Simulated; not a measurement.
Run report: CH₆OSSi₂, molecular dynamics (part 1 of 6)

- system: CH₆OSSi₂, SMILES O[SiH]1[SiH2]CS1
- method: RKS B3LYP-D4/STO-3G

It belongs to a series of runs on one base structure; here: dynamics from the start. Figures and captions count atoms from 1; the log counts them from 0 in places.

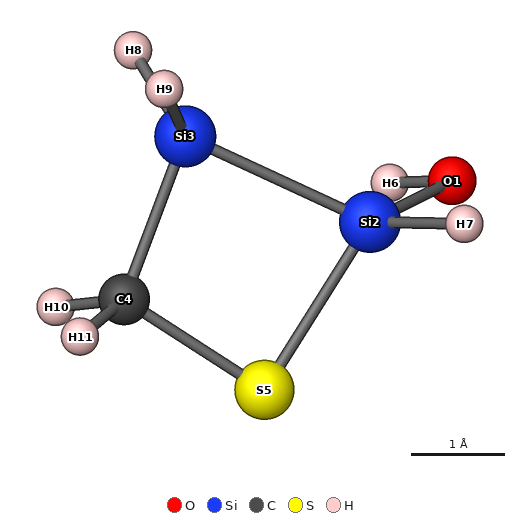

*The starting structure (ball-and-stick view, seen at a tilt; atoms are numbered from 1 in the order of the input).*

Input:
```yaml
crystal:
  periodic: [false, false, false]
  atoms:
    - { symbol: O, position_ang: [-1.929833, 1.345253, 1.295371] }
    - { symbol: Si, position_ang: [-0.308618, 0.85275, 1.02393] }
    - { symbol: Si, position_ang: [0.19593, -1.18684, 0.178517] }
    - { symbol: C, position_ang: [0.901405, -0.194148, -1.289715] }
    - { symbol: S, position_ang: [0.597173, 1.574939, -0.801847] }
    - { symbol: H, position_ang: [-2.428616, 1.103739, 0.434575] }
    - { symbol: H, position_ang: [0.352826, 1.28661, 2.240641] }
    - { symbol: H, position_ang: [-0.895295, -2.055193, -0.213927] }
    - { symbol: H, position_ang: [1.195164, -1.994736, 0.847005] }
    - { symbol: H, position_ang: [0.406632, -0.422296, -2.248103] }
    - { symbol: H, position_ang: [1.978533, -0.366979, -1.445846] }
basis:
  gaussian: { orbitals: STO-3G }
hamiltonian:
  xc: b3lyp
  dispersion: d4
md:
  timestep: 0.5
  n_steps: 400
  ensemble: nve
  temperature: 400.0
  initial_velocities: maxwell_boltzmann
  seed: 949573
  masses: [{ species: H, mass: 2.014 }]
scf:
  lower_state_search: "off"
```

Machine: 1 thread of an x86-64 CPU, shared host.

Command:
```bash
dft run input.yaml --threads 1 --pin off --max-ram 2048MiB --backend cpu --events-out ev --progress --plain --runs-dir out
```

Output:
```
Engine: dft, x86_64-unknown-linux-gnu
Functional definition: B3LYP
  parameter a0 = 0.2
  parameter ax = 0.72
  parameter ac = 0.81
  exchange = (1 - a0 - ax)*slater_x + ax*b88_x + a0*exact_x
  correlation = (1 - ac)*vwn_rpa_c + ac*lyp_c
these checks for a lower state are left out or cut short: stability, starts, cluster_reference, orbital_swaps, neighbouring_geometries, increment
576 factors; integrals over basis functions are off by at most 7.7e-6 eV
mean field evaluation 1: about -29426.7709 eV, gradient 2.8e1 eV
mean field evaluation 2: about -29424.1834 eV, gradient 4.3e1 eV
mean field evaluation 4: about -29429.5881 eV, gradient 1.7e0 eV
mean field evaluation 8: about -29429.5697 eV, gradient 4.1e-2 eV
mean field -29429.56965934 eV, -1081.5167369019 hartree, gradient 7.7e-6 eV, S^2 0.000000; 0 other end points of the search recorded, 0 dependent functions left out
the calculation of the forces begins
reference -29429.56985745 eV, -1081.5167441825 hartree; 32, 32 occupied and 11, 11 virtual orbitals, 576 factors
md step     0: t =     0.00 fs  T =   400.0 K  F+E_penalty+E_count = -29430.09592894 eV  E_kin = 0.465336 eV  conserved = -29429.63059294 eV  (13 SCF iters)
these checks for a lower state are left out or cut short: stability, starts, cluster_reference, orbital_swaps, neighbouring_geometries, increment
576 factors; integrals over basis functions are off by at most 7.9e-6 eV
mean field evaluation 16: about -29429.5924 eV, gradient 4.8e-1 eV
mean field -29429.56269672 eV, -1081.5164810303 hartree, gradient 2.7e-6 eV, S^2 0.000000; 0 other end points of the search recorded, 0 dependent functions left out
the calculation of the forces begins
reference -29429.56289525 eV, -1081.5164883261 hartree; 32, 32 occupied and 11, 11 virtual orbitals, 576 factors
md step     1: t =     0.50 fs  T =   393.9 K  F+E_penalty+E_count = -29430.08869162 eV  E_kin = 0.458204 eV  conserved = -29429.63048743 eV  (18 SCF iters)
[... from here on the SCF iterations and repeated set-up lines of each step are left out, up to the last step ...]
md step     2: t =     1.00 fs  T =   376.5 K  F+E_penalty+E_count = -29430.06833598 eV  E_kin = 0.438028 eV  conserved = -29429.63030821 eV  (18 SCF iters)
md step     3: t =     1.50 fs  T =   350.2 K  F+E_penalty+E_count = -29430.03750598 eV  E_kin = 0.407420 eV  conserved = -29429.63008587 eV  (18 SCF iters)
md step     4: t =     2.00 fs  T =   317.8 K  F+E_penalty+E_count = -29429.99957920 eV  E_kin = 0.369730 eV  conserved = -29429.62984887 eV  (18 SCF iters)
md step     5: t =     2.50 fs  T =   282.5 K  F+E_penalty+E_count = -29429.95821182 eV  E_kin = 0.328588 eV  conserved = -29429.62962364 eV  (12 SCF iters)
md step     6: t =     3.00 fs  T =   247.1 K  F+E_penalty+E_count = -29429.91693820 eV  E_kin = 0.287512 eV  conserved = -29429.62942658 eV  (12 SCF iters)
md step     7: t =     3.50 fs  T =   214.6 K  F+E_penalty+E_count = -29429.87887236 eV  E_kin = 0.249602 eV  conserved = -29429.62927031 eV  (12 SCF iters)
md step     8: t =     4.00 fs  T =   186.8 K  F+E_penalty+E_count = -29429.84649569 eV  E_kin = 0.217334 eV  conserved = -29429.62916211 eV  (12 SCF iters)
md step     9: t =     4.50 fs  T =   165.4 K  F+E_penalty+E_count = -29429.82153537 eV  E_kin = 0.192431 eV  conserved = -29429.62910428 eV  (12 SCF iters)
md step    10: t =     5.00 fs  T =   151.1 K  F+E_penalty+E_count = -29429.80492002 eV  E_kin = 0.175825 eV  conserved = -29429.62909544 eV  (12 SCF iters)
md step    11: t =     5.50 fs  T =   144.1 K  F+E_penalty+E_count = -29429.79679598 eV  E_kin = 0.167664 eV  conserved = -29429.62913174 eV  (12 SCF iters)
md step    12: t =     6.00 fs  T =   143.9 K  F+E_penalty+E_count = -29429.79658895 eV  E_kin = 0.167381 eV  conserved = -29429.62920767 eV  (12 SCF iters)
md step    13: t =     6.50 fs  T =   149.4 K  F+E_penalty+E_count = -29429.80309690 eV  E_kin = 0.173781 eV  conserved = -29429.62931609 eV  (12 SCF iters)
md step    14: t =     7.00 fs  T =   159.2 K  F+E_penalty+E_count = -29429.81460644 eV  E_kin = 0.185157 eV  conserved = -29429.62944935 eV  (13 SCF iters)
md step    15: t =     7.50 fs  T =   171.4 K  F+E_penalty+E_count = -29429.82902337 eV  E_kin = 0.199424 eV  conserved = -29429.62959914 eV  (13 SCF iters)
md step    16: t =     8.00 fs  T =   184.2 K  F+E_penalty+E_count = -29429.84401596 eV  E_kin = 0.214260 eV  conserved = -29429.62975614 eV  (13 SCF iters)
md step    17: t =     8.50 fs  T =   195.4 K  F+E_penalty+E_count = -29429.85717373 eV  E_kin = 0.227264 eV  conserved = -29429.62990980 eV  (12 SCF iters)
md step    18: t =     9.00 fs  T =   203.0 K  F+E_penalty+E_count = -29429.86618677 eV  E_kin = 0.236141 eV  conserved = -29429.63004617 eV  (13 SCF iters)
md step    19: t =     9.50 fs  T =   205.4 K  F+E_penalty+E_count = -29429.86906251 eV  E_kin = 0.238913 eV  conserved = -29429.63014932 eV  (13 SCF iters)
md step    20: t =    10.00 fs  T =   201.3 K  F+E_penalty+E_count = -29429.86438032 eV  E_kin = 0.234180 eV  conserved = -29429.63020058 eV  (13 SCF iters)
md step    21: t =    10.50 fs  T =   190.3 K  F+E_penalty+E_count = -29429.85157762 eV  E_kin = 0.221397 eV  conserved = -29429.63018076 eV  (13 SCF iters)
md step    22: t =    11.00 fs  T =   172.9 K  F+E_penalty+E_count = -29429.83122578 eV  E_kin = 0.201149 eV  conserved = -29429.63007676 eV  (13 SCF iters)
md step    23: t =    11.50 fs  T =   150.7 K  F+E_penalty+E_count = -29429.80520880 eV  E_kin = 0.175321 eV  conserved = -29429.62988822 eV  (13 SCF iters)
md step    24: t =    12.00 fs  T =   126.4 K  F+E_penalty+E_count = -29429.77669852 eV  E_kin = 0.147064 eV  conserved = -29429.62963490 eV  (13 SCF iters)
md step    25: t =    12.50 fs  T =   103.6 K  F+E_penalty+E_count = -29429.74982650 eV  E_kin = 0.120469 eV  conserved = -29429.62935707 eV  (13 SCF iters)
md step    26: t =    13.00 fs  T =    85.9 K  F+E_penalty+E_count = -29429.72903655 eV  E_kin = 0.099925 eV  conserved = -29429.62911161 eV  (13 SCF iters)
md step    27: t =    13.50 fs  T =    76.7 K  F+E_penalty+E_count = -29429.71821056 eV  E_kin = 0.089255 eV  conserved = -29429.62895574 eV  (13 SCF iters)
md step    28: t =    14.00 fs  T =    78.1 K  F+E_penalty+E_count = -29429.71979608 eV  E_kin = 0.090867 eV  conserved = -29429.62892910 eV  (13 SCF iters)
md step    29: t =    14.50 fs  T =    90.4 K  F+E_penalty+E_count = -29429.73420477 eV  E_kin = 0.105165 eV  conserved = -29429.62903998 eV  (13 SCF iters)
md step    30: t =    15.00 fs  T =   112.1 K  F+E_penalty+E_count = -29429.75968617 eV  E_kin = 0.130424 eV  conserved = -29429.62926218 eV  (13 SCF iters)
md step    31: t =    15.50 fs  T =   140.3 K  F+E_penalty+E_count = -29429.79271888 eV  E_kin = 0.163173 eV  conserved = -29429.62954628 eV  (13 SCF iters)
md step    32: t =    16.00 fs  T =   171.0 K  F+E_penalty+E_count = -29429.82877281 eV  E_kin = 0.198939 eV  conserved = -29429.62983394 eV  (13 SCF iters)
md step    33: t =    16.50 fs  T =   200.4 K  F+E_penalty+E_count = -29429.86320247 eV  E_kin = 0.233127 eV  conserved = -29429.63007571 eV  (13 SCF iters)
md step    34: t =    17.00 fs  T =   225.0 K  F+E_penalty+E_count = -29429.89202172 eV  E_kin = 0.261781 eV  conserved = -29429.63024042 eV  (13 SCF iters)
md step    35: t =    17.50 fs  T =   242.5 K  F+E_penalty+E_count = -29429.91241028 eV  E_kin = 0.282093 eV  conserved = -29429.63031697 eV  (13 SCF iters)
md step    36: t =    18.00 fs  T =   251.5 K  F+E_penalty+E_count = -29429.92291545 eV  E_kin = 0.292606 eV  conserved = -29429.63030980 eV  (19 SCF iters)
md step    37: t =    18.50 fs  T =   252.0 K  F+E_penalty+E_count = -29429.92340531 eV  E_kin = 0.293170 eV  conserved = -29429.63023490 eV  (19 SCF iters)
md step    38: t =    19.00 fs  T =   244.8 K  F+E_penalty+E_count = -29429.91485600 eV  E_kin = 0.284747 eV  conserved = -29429.63010950 eV  (19 SCF iters)
md step    39: t =    19.50 fs  T =   231.3 K  F+E_penalty+E_count = -29429.89907961 eV  E_kin = 0.269126 eV  conserved = -29429.62995333 eV  (14 SCF iters)
md step    40: t =    20.00 fs  T =   213.7 K  F+E_penalty+E_count = -29429.87843621 eV  E_kin = 0.248655 eV  conserved = -29429.62978166 eV  (14 SCF iters)
md step    41: t =    20.50 fs  T =   194.2 K  F+E_penalty+E_count = -29429.85558110 eV  E_kin = 0.225973 eV  conserved = -29429.62960803 eV  (13 SCF iters)
md step    42: t =    21.00 fs  T =   175.2 K  F+E_penalty+E_count = -29429.83324083 eV  E_kin = 0.203797 eV  conserved = -29429.62944385 eV  (13 SCF iters)
md step    43: t =    21.50 fs  T =   158.8 K  F+E_penalty+E_count = -29429.81401473 eV  E_kin = 0.184714 eV  conserved = -29429.62930035 eV  (13 SCF iters)
md step    44: t =    22.00 fs  T =   147.0 K  F+E_penalty+E_count = -29429.80018538 eV  E_kin = 0.170997 eV  conserved = -29429.62918856 eV  (13 SCF iters)
md step    45: t =    22.50 fs  T =   141.3 K  F+E_penalty+E_count = -29429.79353394 eV  E_kin = 0.164415 eV  conserved = -29429.62911909 eV  (12 SCF iters)
md step    46: t =    23.00 fs  T =   142.7 K  F+E_penalty+E_count = -29429.79516558 eV  E_kin = 0.166065 eV  conserved = -29429.62910085 eV  (12 SCF iters)
md step    47: t =    23.50 fs  T =   151.5 K  F+E_penalty+E_count = -29429.80536562 eV  E_kin = 0.176226 eV  conserved = -29429.62913942 eV  (12 SCF iters)
md step    48: t =    24.00 fs  T =   167.0 K  F+E_penalty+E_count = -29429.82351373 eV  E_kin = 0.194279 eV  conserved = -29429.62923522 eV  (13 SCF iters)
md step    49: t =    24.50 fs  T =   188.0 K  F+E_penalty+E_count = -29429.84808229 eV  E_kin = 0.218700 eV  conserved = -29429.62938275 eV  (13 SCF iters)
md step    50: t =    25.00 fs  T =   212.5 K  F+E_penalty+E_count = -29429.87673194 eV  E_kin = 0.247161 eV  conserved = -29429.62957062 eV  (13 SCF iters)
md step    51: t =    25.50 fs  T =   237.9 K  F+E_penalty+E_count = -29429.90650126 eV  E_kin = 0.276719 eV  conserved = -29429.62978262 eV  (13 SCF iters)
md step    52: t =    26.00 fs  T =   261.4 K  F+E_penalty+E_count = -29429.93407428 eV  E_kin = 0.304075 eV  conserved = -29429.62999928 eV  (13 SCF iters)
md step    53: t =    26.50 fs  T =   280.1 K  F+E_penalty+E_count = -29429.95610262 eV  E_kin = 0.325905 eV  conserved = -29429.63019802 eV  (13 SCF iters)
md step    54: t =    27.00 fs  T =   291.6 K  F+E_penalty+E_count = -29429.96956716 eV  E_kin = 0.339212 eV  conserved = -29429.63035503 eV  (19 SCF iters)
md step    55: t =    27.50 fs  T =   293.7 K  F+E_penalty+E_count = -29429.97216012 eV  E_kin = 0.341714 eV  conserved = -29429.63044607 eV  (19 SCF iters)
md step    56: t =    28.00 fs  T =   285.6 K  F+E_penalty+E_count = -29429.96266655 eV  E_kin = 0.332218 eV  conserved = -29429.63044836 eV  (19 SCF iters)
md step    57: t =    28.50 fs  T =   267.3 K  F+E_penalty+E_count = -29429.94130444 eV  E_kin = 0.310958 eV  conserved = -29429.63034606 eV  (19 SCF iters)
md step    58: t =    29.00 fs  T =   240.5 K  F+E_penalty+E_count = -29429.90994604 eV  E_kin = 0.279810 eV  conserved = -29429.63013626 eV  (13 SCF iters)
md step    59: t =    29.50 fs  T =   208.3 K  F+E_penalty+E_count = -29429.87212306 eV  E_kin = 0.242285 eV  conserved = -29429.62983756 eV  (13 SCF iters)
md step    60: t =    30.00 fs  T =   174.7 K  F+E_penalty+E_count = -29429.83271178 eV  E_kin = 0.203220 eV  conserved = -29429.62949215 eV  (13 SCF iters)
md step    61: t =    30.50 fs  T =   144.5 K  F+E_penalty+E_count = -29429.79725855 eV  E_kin = 0.168097 eV  conserved = -29429.62916142 eV  (13 SCF iters)
md step    62: t =    31.00 fs  T =   122.1 K  F+E_penalty+E_count = -29429.77101545 eV  E_kin = 0.142102 eV  conserved = -29429.62891387 eV  (13 SCF iters)
md step    63: t =    31.50 fs  T =   111.0 K  F+E_penalty+E_count = -29429.75788733 eV  E_kin = 0.129082 eV  conserved = -29429.62880505 eV  (13 SCF iters)
md step    64: t =    32.00 fs  T =   112.4 K  F+E_penalty+E_count = -29429.75958569 eV  E_kin = 0.130727 eV  conserved = -29429.62885917 eV  (13 SCF iters)
md step    65: t =    32.50 fs  T =   125.7 K  F+E_penalty+E_count = -29429.77526142 eV  E_kin = 0.146201 eV  conserved = -29429.62906074 eV  (11 SCF iters)
md step    66: t =    33.00 fs  T =   148.2 K  F+E_penalty+E_count = -29429.80174230 eV  E_kin = 0.172382 eV  conserved = -29429.62936047 eV  (13 SCF iters)
md step    67: t =    33.50 fs  T =   175.9 K  F+E_penalty+E_count = -29429.83429166 eV  E_kin = 0.204602 eV  conserved = -29429.62968978 eV  (13 SCF iters)
md step    68: t =    34.00 fs  T =   204.3 K  F+E_penalty+E_count = -29429.86764703 eV  E_kin = 0.237663 eV  conserved = -29429.62998426 eV  (13 SCF iters)
md step    69: t =    34.50 fs  T =   229.4 K  F+E_penalty+E_count = -29429.89702519 eV  E_kin = 0.266828 eV  conserved = -29429.63019727 eV  (13 SCF iters)
md step    70: t =    35.00 fs  T =   248.0 K  F+E_penalty+E_count = -29429.91886240 eV  E_kin = 0.288555 eV  conserved = -29429.63030730 eV  (19 SCF iters)
md step    71: t =    35.50 fs  T =   258.6 K  F+E_penalty+E_count = -29429.93117618 eV  E_kin = 0.300860 eV  conserved = -29429.63031593 eV  (19 SCF iters)
md step    72: t =    36.00 fs  T =   260.7 K  F+E_penalty+E_count = -29429.93356702 eV  E_kin = 0.303325 eV  conserved = -29429.63024227 eV  (19 SCF iters)
md step    73: t =    36.50 fs  T =   255.2 K  F+E_penalty+E_count = -29429.92695296 eV  E_kin = 0.296840 eV  conserved = -29429.63011298 eV  (18 SCF iters)
md step    74: t =    37.00 fs  T =   243.4 K  F+E_penalty+E_count = -29429.91316895 eV  E_kin = 0.283213 eV  conserved = -29429.62995567 eV  (18 SCF iters)
md step    75: t =    37.50 fs  T =   227.6 K  F+E_penalty+E_count = -29429.89454315 eV  E_kin = 0.264750 eV  conserved = -29429.62979300 eV  (13 SCF iters)
md step    76: t =    38.00 fs  T =   209.7 K  F+E_penalty+E_count = -29429.87353677 eV  E_kin = 0.243895 eV  conserved = -29429.62964157 eV  (13 SCF iters)
md step    77: t =    38.50 fs  T =   191.7 K  F+E_penalty+E_count = -29429.85248350 eV  E_kin = 0.222973 eV  conserved = -29429.62951009 eV  (13 SCF iters)
md step    78: t =    39.00 fs  T =   175.4 K  F+E_penalty+E_count = -29429.83343733 eV  E_kin = 0.204035 eV  conserved = -29429.62940224 eV  (13 SCF iters)
md step    79: t =    39.50 fs  T =   162.3 K  F+E_penalty+E_count = -29429.81809971 eV  E_kin = 0.188781 eV  conserved = -29429.62931893 eV  (13 SCF iters)
md step    80: t =    40.00 fs  T =   153.5 K  F+E_penalty+E_count = -29429.80779123 eV  E_kin = 0.178530 eV  conserved = -29429.62926095 eV  (13 SCF iters)
md step    81: t =    40.50 fs  T =   149.7 K  F+E_penalty+E_count = -29429.80343194 eV  E_kin = 0.174202 eV  conserved = -29429.62922990 eV  (12 SCF iters)
md step    82: t =    41.00 fs  T =   151.5 K  F+E_penalty+E_count = -29429.80551000 eV  E_kin = 0.176281 eV  conserved = -29429.62922884 eV  (12 SCF iters)
md step    83: t =    41.50 fs  T =   158.8 K  F+E_penalty+E_count = -29429.81403248 eV  E_kin = 0.184771 eV  conserved = -29429.62926154 eV  (12 SCF iters)
md step    84: t =    42.00 fs  T =   171.2 K  F+E_penalty+E_count = -29429.82846892 eV  E_kin = 0.199138 eV  conserved = -29429.62933117 eV  (12 SCF iters)
md step    85: t =    42.50 fs  T =   187.6 K  F+E_penalty+E_count = -29429.84770779 eV  E_kin = 0.218269 eV  conserved = -29429.62943864 eV  (12 SCF iters)
md step    86: t =    43.00 fs  T =   206.7 K  F+E_penalty+E_count = -29429.87005136 eV  E_kin = 0.240470 eV  conserved = -29429.62958170 eV  (12 SCF iters)
md step    87: t =    43.50 fs  T =   226.5 K  F+E_penalty+E_count = -29429.89326903 eV  E_kin = 0.263518 eV  conserved = -29429.62975118 eV  (12 SCF iters)
md step    88: t =    44.00 fs  T =   244.8 K  F+E_penalty+E_count = -29429.91473845 eV  E_kin = 0.284804 eV  conserved = -29429.62993425 eV  (12 SCF iters)
md step    89: t =    44.50 fs  T =   259.2 K  F+E_penalty+E_count = -29429.93167087 eV  E_kin = 0.301561 eV  conserved = -29429.63010944 eV  (12 SCF iters)
md step    90: t =    45.00 fs  T =   267.5 K  F+E_penalty+E_count = -29429.94144082 eV  E_kin = 0.311188 eV  conserved = -29429.63025283 eV  (12 SCF iters)
md step    91: t =    45.50 fs  T =   267.9 K  F+E_penalty+E_count = -29429.94198229 eV  E_kin = 0.311647 eV  conserved = -29429.63033540 eV  (12 SCF iters)
md step    92: t =    46.00 fs  T =   259.5 K  F+E_penalty+E_count = -29429.93222574 eV  E_kin = 0.301895 eV  conserved = -29429.63033091 eV  (12 SCF iters)
md step    93: t =    46.50 fs  T =   242.6 K  F+E_penalty+E_count = -29429.91248702 eV  E_kin = 0.282264 eV  conserved = -29429.63022273 eV  (12 SCF iters)
md step    94: t =    47.00 fs  T =   218.9 K  F+E_penalty+E_count = -29429.88470245 eV  E_kin = 0.254691 eV  conserved = -29429.63001111 eV  (12 SCF iters)
md step    95: t =    47.50 fs  T =   191.4 K  F+E_penalty+E_count = -29429.85239275 eV  E_kin = 0.222674 eV  conserved = -29429.62971910 eV  (12 SCF iters)
md step    96: t =    48.00 fs  T =   164.1 K  F+E_penalty+E_count = -29429.82027241 eV  E_kin = 0.190876 eV  conserved = -29429.62939674 eV  (12 SCF iters)
md step    97: t =    48.50 fs  T =   141.3 K  F+E_penalty+E_count = -29429.79348855 eV  E_kin = 0.164382 eV  conserved = -29429.62910653 eV  (12 SCF iters)
md step    98: t =    49.00 fs  T =   127.0 K  F+E_penalty+E_count = -29429.77663606 eV  E_kin = 0.147723 eV  conserved = -29429.62891258 eV  (12 SCF iters)
md step    99: t =    49.50 fs  T =   123.7 K  F+E_penalty+E_count = -29429.77277230 eV  E_kin = 0.143912 eV  conserved = -29429.62885996 eV  (12 SCF iters)
md step   100: t =    50.00 fs  T =   132.2 K  F+E_penalty+E_count = -29429.78272569 eV  E_kin = 0.153765 eV  conserved = -29429.62896082 eV  (12 SCF iters)
```

The B3LYP-D4/STO-3G dynamics run behind this (11 atoms in its input) took 7.5 min of wall time on one thread (processor not recorded). The program was a development build.
